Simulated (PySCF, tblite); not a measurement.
# B₂F₄: changes of charge, part 2 of 4

tblite 0.8.0 and PySCF 2.14.0. Atoms count from 0. Earlier steps stand in the parts before.

## Step 10: Geometry optimisation at PBE0-D3(BJ)/ma-def2-SVP

This step treats B₂F₄+ (doublet), labelled `FB=[F+].F[B]F` (the label fixes atoms and charge, not where charge and spin sit).

Job settings and geometry (Å):

```
{"job": {"xc": "PBE0", "basis": "ma-def2-SVP", "d3": "d3bj", "grid": 1, "kind": "geom"}, "charge": 1, "multiplicity": 2}
F      0.113916    -1.220733     1.466830
B      0.048884    -0.053273     0.857025
F      0.062010     1.026756     1.613852
B     -0.049900     0.055554    -0.869143
F     -0.135152    -1.025710    -1.619294
F     -0.041970     1.220870    -1.486069
```

The program printed:

```text
step   0  E = -448.05353012  max force = 0.132800
step   1  E = -448.08467534  max force = 0.080522
step   2  E = -448.09634446  max force = 0.034184
step   3  E = -448.10037975  max force = 0.008544
step   4  E = -448.10104234  max force = 0.003564
step   5  E = -448.10113536  max force = 0.001170
step   6  E = -448.10115128  max force = 0.000800
step   7  E = -448.10115489  max force = 0.000438
optimisation converged
```

It took 38 s on 1 thread of Arm Neoverse V1, shared host.

Relaxation path:

```csv
step,energy from step 0 (eV),largest force component (eV/Å)
0,0.0000,6.8289
1,-0.8475,4.1406
2,-1.1650,1.7578
3,-1.2748,0.4394
4,-1.2929,0.1833
5,-1.2954,0.0602
6,-1.2958,0.0411
7,-1.2959,0.0225
```

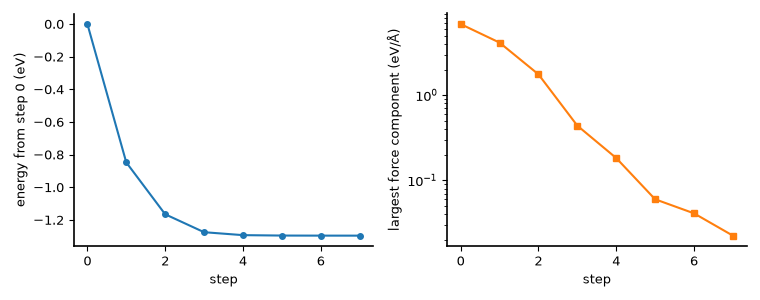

Energy and largest force along the relaxation.

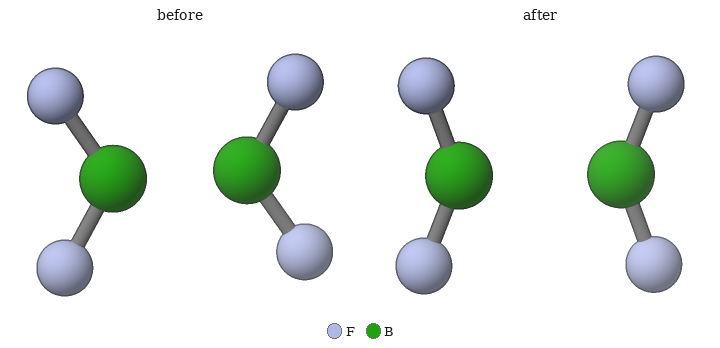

Before and after, at one scale.

Close pairs (by a distance rule), those that changed most:

```csv
bond,before (Å),after (Å),change (Å)
B1–B3,1.732,2.100,+0.367
F0–B1,1.319,1.265,-0.054
B3–F4,1.319,1.265,-0.054
B1–F2,1.319,1.265,-0.053
B3–F5,1.319,1.265,-0.053
```

The next job starts from the end point, and lists it.

```csv
at the end point,value
point group (found at 0.08 Å tolerance),D2h
"rotational constants (GHz, main isotopes)","4.727, 2.618, 1.685"
⟨S²⟩,0.752
```

## Step 11: Harmonic vibrations (B2F4+ (doublet), FB=[F+].F[B]F): PBE0-D3(BJ)/ma-def2-SVP

Job settings and geometry (Å):

```
{"job": {"xc": "PBE0", "basis": "ma-def2-SVP", "d3": "d3bj", "grid": 2, "kind": "hessian"}, "charge": 1, "multiplicity": 2}
F      0.012356    -1.180970     1.488138
B      0.010373     0.003474     1.044160
F      0.016986     1.191607     1.479482
B     -0.011552    -0.002538    -1.055589
F     -0.011502    -1.189930    -1.492532
F     -0.018866     1.181826    -1.500455
```

The program printed:

```text
coarse grid: 6520 points
cycle   1  E = -447.9128235493  dE =  1.200e+00  |g| = 5.382e-01  |ddm| = 2.126e+00
cycle   2  E = -447.7620997880  dE =  1.507e-01  |g| = 8.932e-01  |ddm| = 1.479e+00
cycle   3  E = -448.0365446266  dE = -2.744e-01  |g| = 5.349e-02  |ddm| = 8.003e-01
cycle   4  E = -448.0374950916  dE = -9.505e-04  |g| = 7.953e-03  |ddm| = 6.276e-02
cycle   5  E = -448.0375392689  dE = -4.418e-05  |g| = 1.174e-03  |ddm| = 1.726e-02
cycle   6  E = -448.0375408033  dE = -1.534e-06  |g| = 4.513e-04  |ddm| = 2.814e-03
final grid: 68832 points
cycle   7  E = -448.1007598023  dE = -9.490e-05  |g| = 2.672e-03  |ddm| = 2.422e-02
cycle   8  E = -448.1007572003  dE =  2.602e-06  |g| = 4.090e-03  |ddm| = 5.833e-03
cycle   9  E = -448.1007626261  dE = -5.426e-06  |g| = 1.236e-04  |ddm| = 3.036e-03
cycle  10  E = -448.1007626320  dE = -5.926e-09  |g| = 7.091e-05  |ddm| = 1.887e-04
cycle  11  E = -448.1007626329  dE = -8.235e-10  |g| = 5.633e-05  |ddm| = 8.490e-05
cycle  12  E = -448.1007626339  dE = -1.064e-09  |g| = 3.014e-06  |ddm| = 4.008e-05
cycle  13  E = -448.1007626339  dE = -8.527e-12  |g| = 1.175e-06  |ddm| = 5.914e-06
converged SCF energy = -448.1007626339

mode    cm-1
  1     -28.7
  2     111.2
  3     207.7
  4     211.5
  5     326.2
  6     481.3
  7     500.5
  8     574.8
  9    1098.9
 10    1164.4
 11    1720.2
 12    1768.5
ZPE 49.011  H(298)-E 68.793  G(298)-E -30.957 kJ/mol  S 334.57 J/(mol K)
```

It took 2.6 min on 1 thread of Arm Neoverse V1, shared host; peak memory 1.7 GiB.

Zero-point energy 49.01 kJ/mol (xTB gave 46.33). The log holds an imaginary mode, so this geometry is no minimum and the value is not that of one.

## Step 12: Single point (B₂F₄): wB97X-D3(BJ)/ma-def2-TZVP

Geometry: PBE0-D3(BJ)/ma-def2-SVP, that of another charge or spin state.

Job settings and geometry (Å):

```
{"job": {"kind": "sp", "xc": "wB97X", "basis": "ma-def2-TZVP", "d3": "d3bj", "grid": 2}, "charge": 0, "multiplicity": 1}
F      0.012356    -1.180970     1.488138
B      0.010373     0.003474     1.044160
F      0.016986     1.191607     1.479482
B     -0.011552    -0.002538    -1.055589
F     -0.011502    -1.189930    -1.492532
F     -0.018866     1.181826    -1.500455
```

The program printed:

```text
coarse grid: 6520 points
cycle   1  E = -449.3337975589  dE =  9.233e-01  |g| = 8.916e-01  |ddm| = 1.966e+00
cycle   2  E = -449.3459731186  dE = -1.218e-02  |g| = 9.819e-01  |ddm| = 1.042e+00
cycle   3  E = -449.4723275341  dE = -1.264e-01  |g| = 4.481e-02  |ddm| = 3.801e-01
cycle   4  E = -449.4730700608  dE = -7.425e-04  |g| = 1.394e-02  |ddm| = 7.169e-02
cycle   5  E = -449.4731529375  dE = -8.288e-05  |g| = 2.319e-03  |ddm| = 2.727e-02
cycle   6  E = -449.4731578529  dE = -4.915e-06  |g| = 5.041e-04  |ddm| = 7.152e-03
final grid: 68832 points
cycle   7  E = -449.4863577823  dE = -1.999e-04  |g| = 9.193e-03  |ddm| = 6.702e-02
cycle   8  E = -449.4863582399  dE = -4.577e-07  |g| = 8.449e-03  |ddm| = 8.358e-03
cycle   9  E = -449.4863670131  dE = -8.773e-06  |g| = 6.988e-04  |ddm| = 3.199e-03
cycle  10  E = -449.4863670873  dE = -7.421e-08  |g| = 6.013e-05  |ddm| = 4.771e-04
cycle  11  E = -449.4863670892  dE = -1.815e-09  |g| = 2.273e-05  |ddm| = 1.226e-04
converged SCF energy = -449.4863670892
```

It took 7.1 s on 1 thread of Arm Neoverse V1, shared host; peak memory 0.66 GiB.

## Step 13: Single point (B₂F₄+ (doublet), FB=[F+].F[B]F): wB97X-D3(BJ)/ma-def2-TZVP

Geometry: PBE0-D3(BJ)/ma-def2-SVP.

Job settings and geometry (Å):

```
{"job": {"kind": "sp", "xc": "wB97X", "basis": "ma-def2-TZVP", "d3": "d3bj", "grid": 2}, "charge": 1, "multiplicity": 2}
F      0.012356    -1.180970     1.488138
B      0.010373     0.003474     1.044160
F      0.016986     1.191607     1.479482
B     -0.011552    -0.002538    -1.055589
F     -0.011502    -1.189930    -1.492532
F     -0.018866     1.181826    -1.500455
```

The program printed:

```text
final grid: 68832 points
cycle   1  E = -449.1205591259  dE = -3.508e-02  |g| = 1.001e-01  |ddm| = 4.412e-01
cycle   2  E = -449.1235291490  dE = -2.970e-03  |g| = 4.771e-02  |ddm| = 1.045e-01
cycle   3  E = -449.1241893167  dE = -6.602e-04  |g| = 1.905e-02  |ddm| = 3.969e-02
cycle   4  E = -449.1242927555  dE = -1.034e-04  |g| = 3.653e-03  |ddm| = 8.680e-03
cycle   5  E = -449.1243048020  dE = -1.205e-05  |g| = 5.629e-04  |ddm| = 6.472e-03
cycle   6  E = -449.1243054790  dE = -6.770e-07  |g| = 1.648e-04  |ddm| = 1.374e-03
cycle   7  E = -449.1243055237  dE = -4.469e-08  |g| = 4.424e-05  |ddm| = 3.233e-04
cycle   8  E = -449.1243055263  dE = -2.614e-09  |g| = 2.455e-05  |ddm| = 8.472e-05
converged SCF energy = -449.1243055263
```

It took 12 s on 1 thread of Arm Neoverse V1, shared host; peak memory 0.74 GiB.

## Step 14: Single point (B₂F₄): wB97X-D3(BJ)/ma-def2-TZVP in acetonitrile

Geometry: PBE0-D3(BJ)/ma-def2-SVP.

Job settings and geometry (Å):

```
{"job": {"kind": "sp", "xc": "wB97X", "basis": "ma-def2-TZVP", "d3": "d3bj", "grid": 2, "solvent": "acetonitrile"}, "charge": 0, "multiplicity": 1}
F      0.113916    -1.220733     1.466830
B      0.048884    -0.053273     0.857025
F      0.062010     1.026756     1.613852
B     -0.049900     0.055554    -0.869143
F     -0.135152    -1.025710    -1.619294
F     -0.041970     1.220870    -1.486069
```

The program printed:

```text
final grid: 68832 points
cycle   1  E = -449.5590173025  dE = -2.420e-04  |g| = 1.485e-02  |ddm| = 1.036e-01
cycle   2  E = -449.5590342982  dE = -1.700e-05  |g| = 1.382e-02  |ddm| = 2.539e-02
cycle   3  E = -449.5590604469  dE = -2.615e-05  |g| = 1.717e-03  |ddm| = 6.158e-03
cycle   4  E = -449.5590612779  dE = -8.309e-07  |g| = 4.347e-04  |ddm| = 3.542e-03
cycle   5  E = -449.5590613995  dE = -1.217e-07  |g| = 4.501e-05  |ddm| = 1.984e-03
cycle   6  E = -449.5590614011  dE = -1.538e-09  |g| = 6.821e-06  |ddm| = 2.168e-04
converged SCF energy = -449.5590614011
```

It took 6.3 s on 1 thread of Arm Neoverse V1, shared host; peak memory 0.74 GiB.

## Step 15: Single point (B2F4+ (doublet), FB=[F+].F[B]F): wB97X-D3(BJ)/ma-def2-TZVP in acetonitrile

Geometry: PBE0-D3(BJ)/ma-def2-SVP.

Job settings and geometry (Å):

```
{"job": {"kind": "sp", "xc": "wB97X", "basis": "ma-def2-TZVP", "d3": "d3bj", "grid": 2, "solvent": "acetonitrile"}, "charge": 1, "multiplicity": 2}
F      0.012356    -1.180970     1.488138
B      0.010373     0.003474     1.044160
F      0.016986     1.191607     1.479482
B     -0.011552    -0.002538    -1.055589
F     -0.011502    -1.189930    -1.492532
F     -0.018866     1.181826    -1.500455
```

The program printed:

```text
final grid: 68832 points
cycle   1  E = -449.2193260321  dE = -4.935e-04  |g| = 1.854e-02  |ddm| = 1.362e-01
cycle   2  E = -449.2193428109  dE = -1.678e-05  |g| = 1.909e-02  |ddm| = 2.287e-02
cycle   3  E = -449.2194422201  dE = -9.941e-05  |g| = 1.677e-03  |ddm| = 8.120e-03
cycle   4  E = -449.2194437183  dE = -1.498e-06  |g| = 4.768e-04  |ddm| = 2.458e-03
cycle   5  E = -449.2194440159  dE = -2.976e-07  |g| = 9.981e-05  |ddm| = 1.280e-03
cycle   6  E = -449.2194440332  dE = -1.730e-08  |g| = 2.169e-05  |ddm| = 3.072e-04
cycle   7  E = -449.2194440340  dE = -7.602e-10  |g| = 8.450e-06  |ddm| = 4.649e-05
converged SCF energy = -449.2194440340
```

Wall time 12 s (1 thread of Arm Neoverse V1, shared host); peak memory 0.74 GiB.

## Step 16: Single point (B₂F₄− (doublet)): wB97X-D3(BJ)/ma-def2-TZVP

Geometry: PBE0-D3(BJ)/ma-def2-SVP, that of another charge or spin state.

Job settings and geometry (Å):

```
{"job": {"kind": "sp", "xc": "wB97X", "basis": "ma-def2-TZVP", "d3": "d3bj", "grid": 2}, "charge": -1, "multiplicity": 2}
F      0.113916    -1.220733     1.466830
B      0.048884    -0.053273     0.857025
F      0.062010     1.026756     1.613852
B     -0.049900     0.055554    -0.869143
F     -0.135152    -1.025710    -1.619294
F     -0.041970     1.220870    -1.486069
```

The program printed:

```text
final grid: 68832 points
cycle   1  E = -449.5557302333  dE = -1.872e-02  |g| = 9.908e-02  |ddm| = 4.147e-01
cycle   2  E = -449.5588513885  dE = -3.121e-03  |g| = 4.772e-02  |ddm| = 1.465e-01
cycle   3  E = -449.5597187299  dE = -8.673e-04  |g| = 3.675e-03  |ddm| = 4.293e-02
cycle   4  E = -449.5597448896  dE = -2.616e-05  |g| = 2.774e-03  |ddm| = 1.191e-02
cycle   5  E = -449.5597579801  dE = -1.309e-05  |g| = 1.117e-03  |ddm| = 7.862e-03
cycle   6  E = -449.5597667165  dE = -8.736e-06  |g| = 6.144e-04  |ddm| = 8.738e-03
cycle   7  E = -449.5597702890  dE = -3.573e-06  |g| = 1.873e-04  |ddm| = 7.809e-03
cycle   8  E = -449.5597706415  dE = -3.524e-07  |g| = 5.433e-05  |ddm| = 2.942e-03
cycle   9  E = -449.5597706491  dE = -7.675e-09  |g| = 3.328e-05  |ddm| = 3.517e-04
converged SCF energy = -449.5597706491
```

Wall time 14 s (1 thread of Arm Neoverse V1, shared host); peak memory 0.75 GiB.

## Step 17: Optimising the geometry with GFN2-xTB

This step treats B₂F₄− (doublet), labelled `FB(F)[B-](F)F` (the label fixes atoms and charge, not where charge and spin sit).

Job settings and geometry (Å):

```
{"job": {"kind": "relax", "xc": "GFN2-xTB", "basis": "xTB"}, "charge": -1, "multiplicity": 2}
F      0.130200    -1.226900     1.461500
B      0.038200    -0.044600     0.834000
F      0.079500     1.019100     1.617000
B     -0.052400     0.070200    -0.889700
F     -0.138400    -1.029600    -1.608000
F     -0.053000     1.219100    -1.494800
```

The program printed:

```text
step      E/eV     max force
  0    -591.62743    7.325
  1    -592.45355    0.931
  2    -592.47042    0.360
  3    -592.47759    0.303
  4    -592.48995    0.277
  5    -592.49329    0.202
  6    -592.49552    0.117
  7    -592.49630    0.091
  8    -592.49663    0.044
  9    -592.49674    0.035
 10    -592.49685    0.044
 11    -592.49701    0.065
 12    -592.49725    0.061
 13    -592.49748    0.055
 14    -592.49766    0.048
 15    -592.49781    0.055
 16    -592.49796    0.060
 17    -592.49806    0.034
 18    -592.49809    0.014
 19    -592.49810    0.010
 20    -592.49811    0.011
 21    -592.49812    0.012
 22    -592.49813    0.008
```

Hardware: 1 thread of Arm Neoverse V1, shared host.

Along the way:

```csv
step,energy from step 0 (eV),largest force (eV/Å)
0,0.0000,7.3249
1,-0.8261,0.9307
2,-0.8430,0.3602
3,-0.8502,0.3029
4,-0.8625,0.2769
5,-0.8659,0.2025
6,-0.8681,0.1171
7,-0.8689,0.0910
8,-0.8692,0.0438
9,-0.8693,0.0354
10,-0.8694,0.0437
11,-0.8696,0.0654
12,-0.8698,0.0610
13,-0.8700,0.0553
14,-0.8702,0.0478
15,-0.8704,0.0550
16,-0.8705,0.0597
17,-0.8706,0.0341
18,-0.8707,0.0136
19,-0.8707,0.0102
20,-0.8707,0.0112
21,-0.8707,0.0121
22,-0.8707,0.0081
```

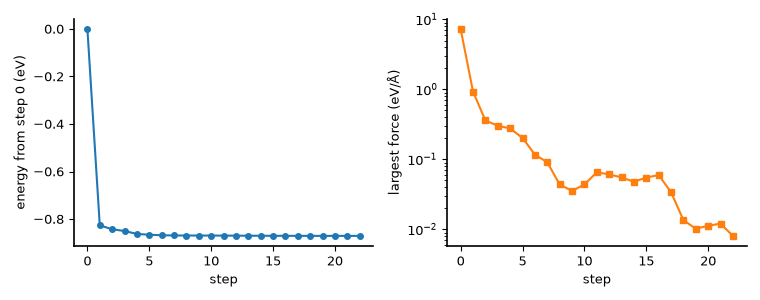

Energy and force, step by step.

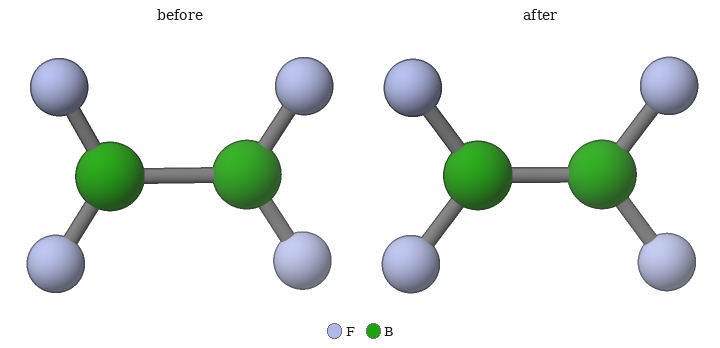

Before and after, at one scale.

Distances of close pairs at the start and the end, largest changes first:

```csv
bond,before (Å),after (Å),change (Å)
B1–B3,1.730,1.566,-0.164
B3–F5,1.299,1.404,+0.105
B3–F4,1.316,1.404,+0.088
B1–F2,1.321,1.404,+0.082
F0–B1,1.342,1.404,+0.062
```

The final coordinates are the input of the step that follows.

## Step 18: Infrared spectrum with GFN2-xTB

Job settings and geometry (Å):

```
{"job": {"kind": "ir", "xc": "GFN2-xTB", "basis": "xTB"}, "charge": -1, "multiplicity": 2}
F      0.094345    -1.227613     1.527331
B      0.050730    -0.048286     0.766684
F      0.111173     1.027095     1.667141
B     -0.048587     0.050140    -0.793394
F     -0.111388    -1.024446    -1.695489
F     -0.092239     1.230555    -1.552221
```

The program printed:

```text
mode    cm-1     km/mol
  1     112.7      0.00
  2     127.5      1.99
  3     301.3     47.01
  4     307.3      0.02
  5     362.5      0.00
  6     409.0      0.00
  7     422.4      7.66
  8     581.8      0.00
  9     904.9    570.90
 10     915.4      2.59
 11     923.7    581.09
 12    1374.1      0.00
ZPE 40.329  H(298)-E 59.413  G(298)-E -37.903 kJ/mol  S 326.40 J/(mol K)
```

Hardware: 1 thread of Arm Neoverse V1, shared host.

The strongest bands and the atoms that carry them (share of the mass-weighted mode):

```csv
cm⁻¹,km/mol,atoms
128,2.0,"F2 23 %, F5 23 %, F0 23 %, F4 23 %"
301,47.0,"B1 39 %, B3 39 %"
422,7.7,"F5 22 %, F4 22 %, F2 22 %, F0 22 %"
905,570.9,"B3 33 %, B1 33 %"
915,2.6,"B3 43 %, B1 35 %"
924,581.1,"B1 38 %, B3 31 %"
```

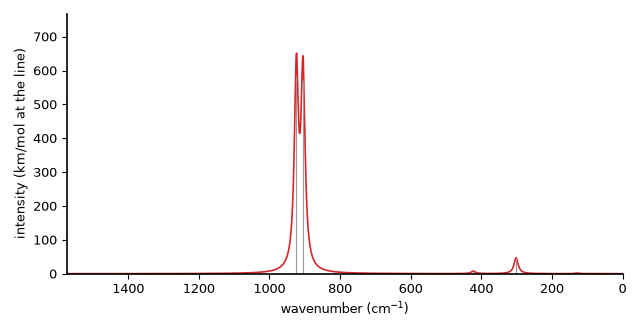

The infrared spectrum from these modes, unscaled. Lines are broadened to a width of 14 cm⁻¹ (Lorentzian).

(Continued in part 3 of 4.)
